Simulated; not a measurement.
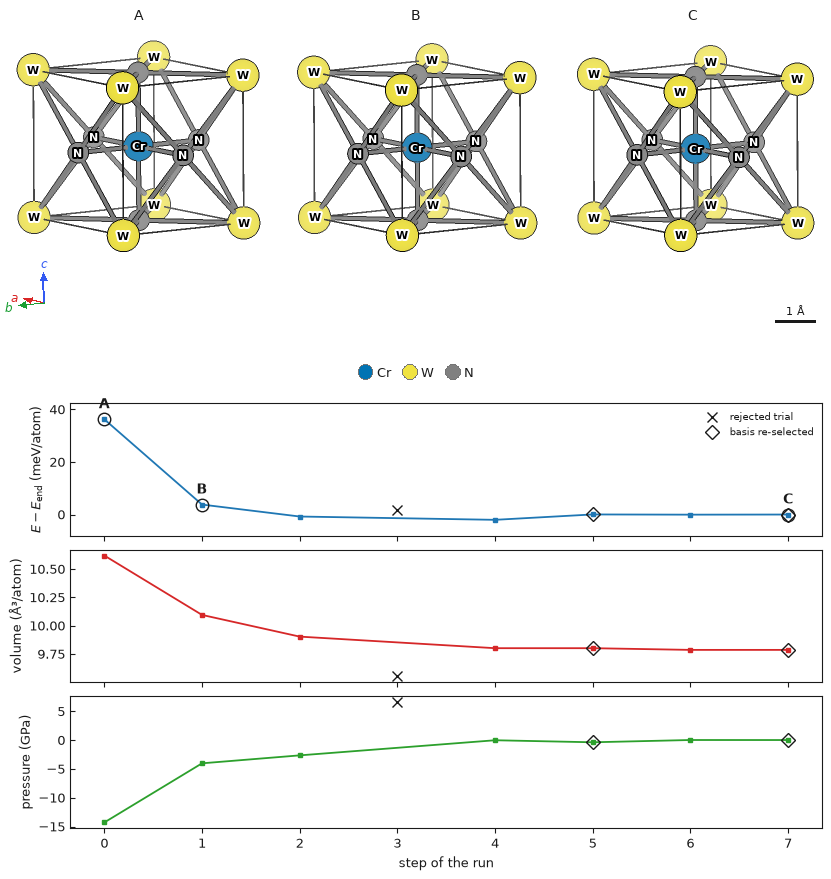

Frames of a relaxation of crystalline CrWN3 (a generated structure, set up in R-3m) (coarse preliminary run), marked on the history of the run. Style: ball-and-stick. Shown: the cell of the calculation, from a free direction.

All numbers below come from DFT PBE, scalar-relativistic, plane waves, PAW.

Input file:
```yaml
crystal:
  lattice:
    - [2.64846671, 1.52909297, 2.18514927]
    - [-2.64846671, 1.52909297, 2.18514927]
    - [0.0, -3.05818594, 2.18514927]
  atoms:
    - { symbol: Cr, position: [0.5, 0.5, 0.5], spin: 3.0 }
    - { symbol: W, position: [0.0, 0.0, 0.0] }
    - { symbol: "N", position: [0.0, 0.5, 0.5] }
    - { symbol: "N", position: [0.5, 0.0, 0.5] }
    - { symbol: "N", position: [0.5, 0.5, 0.0] }
basis:
  ecutwfc: 420
kpoints:
  mp_grid: { grid: [6, 6, 6] }
hamiltonian:
  xc: pbe
scf:
  occupations: { method: gaussian, width: 0.1 }
  lower_state_search: "off"
output:
  forces: true
  stress: true
  eigenvalues: true
  populations: true
magnetization:
  spin_polarized: true
relax:
  adjacent_minimum: "off"
  f_tol: 0.04
  max_steps: 70
  cell: { stress_tol: 0.4 }
```

Run as
```bash
dft run input.yaml --threads 1 --pin off --max-ram 2560MiB --backend cpu --events-out ev --progress --plain --runs-dir out
```

**What happens along the run?**

The energy falls by 36.2 meV per atom in 4 accepted moves (7 points after the start). All forces vanish by symmetry, so only the cell relaxes. Pressure: −14.28 GPa at the start and 0.02 GPa at the end. The line search rejected the trial step at point 3 of the run. The SCF was repeated twice at an unchanged geometry on a basis and grid sized afresh for the cell, which shifted the energy by 2.0 meV per atom at most. The atoms keep their places relative to the cell (all moves are under 0.005 Å). Cell: a = b = c 3.759 → 3.658 Å (−2.7 %), α 89.6° → 89.8°, β 89.6° → 89.8°, γ 89.6° → 89.8°. Volume −7.8 %. Some distances before and after: W2–N3 2.667 → 2.591 Å, W2–N3 (another image) 2.648 → 2.582 Å, Cr1–N3 1.879 → 1.829 Å. The space group stays R-3m (No. 166). The run may lie on a higher electronic state than the lowest, so the end point isn't shown to be the ground-state structure. The run took 72 s on 1 thread of Intel(R) Xeon(R) Gold 6455B (Sapphire Rapids) (shared host), peak memory 0.62 GiB. From step 0 to 1: volume −4.9 %, energy −32.4 meV per atom. From step 1 to 7: volume −3.1 %, energy −3.8 meV per atom.

```
step  E − E(0), meV/atom  pressure, GPa  volume, Å³/atom                      note
   0                0.00         -14.28           10.619                          
   1              -32.44          -4.02           10.095                          
   2              -36.99          -2.64            9.904                          
   3              -34.33           6.65            9.554                  rejected
   4              -38.25          -0.02            9.801                          
   5              -36.20          -0.37            9.801  same geometry, new basis
   6              -36.28           0.03            9.786                          
   7              -36.23           0.02            9.786  same geometry, new basis
```
